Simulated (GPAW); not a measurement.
**ZnHSF: calculation of the molecule and its ions**

The run: calculation of the molecule and its ions of ZnHSF. Method and program: PBE/dzp, scalar-relativistic datasets (GPAW 26.7.0).

The geometry comes from this level: PBE0-D4/def2-TZVP.

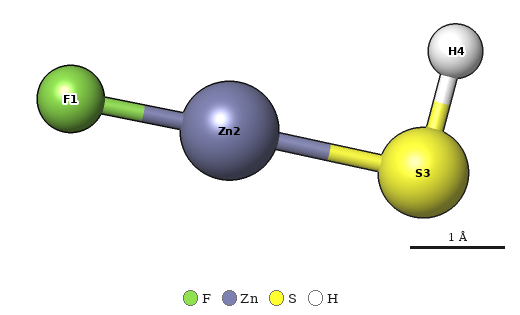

The structure (ball-and-stick view, seen on its broad side; atoms are numbered from 1 in the order of the input). Sticks mark near contacts. Bond lengths as drawn: F–Zn 1.75 Å, H–S 1.35 Å and S–Zn 2.14 Å.

### Input file (ipea.py)
```python
from ase.io import read
from gpaw import GPAW

# Atomic positions
atoms = read('fhszn.xyz')
atoms.center(vacuum=4.5)

energies = {}
for name, charge, unpaired in [('neutral', 0, 0), ('oxidised', 1, 1)]:
    atoms.set_initial_magnetic_moments([unpaired / len(atoms)] * len(atoms))
    calculator = GPAW(mode='lcao',
                      h=0.22,
                      symmetry='off',
                      xc='PBE',
                      maxiter=100,
                      basis='dzp',
                      occupations={'name': 'fermi-dirac', 'width': 0.0, 'fixmagmom': unpaired > 0},
                      charge=charge,
                      txt=f'{name}.txt')
    atoms.calc = calculator
    energies[name] = atoms.get_potential_energy()
    print(f'{name:10} {energies[name]:12.5f} eV')

ip = energies['oxidised'] - energies['neutral']
print(f'Vertical IP             {ip:.3f} eV')
```

### File fhszn.xyz
```
4

F     -0.398300     0.262000     2.366700
Zn    -0.313000     0.146600     0.625200
S     -0.240000     0.017700    -1.511000
H      1.006900    -0.486700    -1.501200
```

Machine: 1 thread of Arm Neoverse V2, 24 GiB of memory available, shared host.

Launched with:
```bash
python3 -u ipea.py | tee ipea.out
```

### The program's output
```
neutral       -11.52458 eV
oxidised       -1.68943 eV
Vertical IP             9.835 eV
```

### Key numbers

- outcome: converged
- ionisation energy: 9.84 eV
- wall time: 15 s
- peak memory: 0.59 GiB

### Notes

On so coarse a grid the energy depends on the position of the molecule, which gives spurious forces.
